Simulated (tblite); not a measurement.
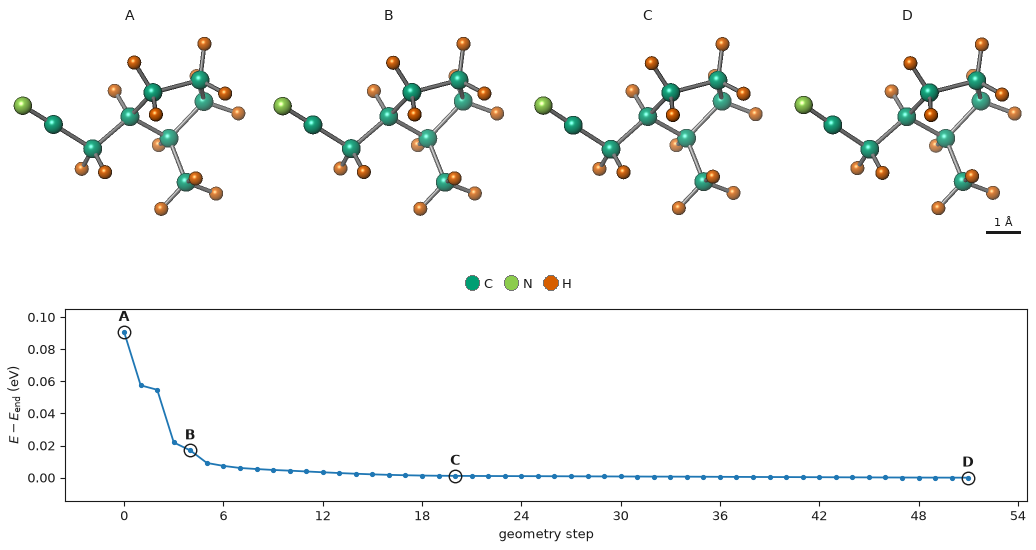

Frames of a relaxation of C8H13N, marked on the history of the run. The picture is a ball-and-stick view, seen at a tilt.

These are results of tblite, GFN2-xTB geometry optimisation, gas phase, not measurements. 

Question: Describe the path.

Answer: Over 51 geometry steps the energy falls by 0.091 eV. The atom that moves furthest after the best rigid fit is the N atom (0.12 Å). Largest moves by element: N 0.12 Å, C 0.07 Å, H 0.07 Å. Near-neighbour distances that change, for instance: C–C 1.477 → 1.440 Å, C–H 1.115 → 1.094 Å, C–C 1.512 → 1.532 Å, C–N 1.155 → 1.143 Å. From step 0 to 4: the N atom moves most (0.03 Å), energy −0.074 eV. From step 4 to 20: the N atom moves most (0.06 Å), energy −0.016 eV. From step 20 to 51: the N atom moves most (0.07 Å), energy −0.001 eV.

```
step  E − E(0), eV
   0        0.0000
   1       -0.0332
   2       -0.0359
   3       -0.0688
   4       -0.0737
   5       -0.0815
   6       -0.0834
   7       -0.0847
   8       -0.0853
   9       -0.0859
  10       -0.0863
  12       -0.0873
  14       -0.0883
  16       -0.0889
  19       -0.0895
  21       -0.0896
  23       -0.0897
  25       -0.0898
  27       -0.0898
  29       -0.0899
  32       -0.0900
  34       -0.0901
  36       -0.0902
  38       -0.0903
  40       -0.0903
  42       -0.0904
  45       -0.0905
  47       -0.0906
  49       -0.0907
  51       -0.0907
```

Cost: the GFN2-xTB geometry optimisation behind this (22 atoms in its input) took 0.29 s on one thread of Arm Neoverse V2, with a peak memory of 0.18 GiB. The host was shared, so the time is rough.
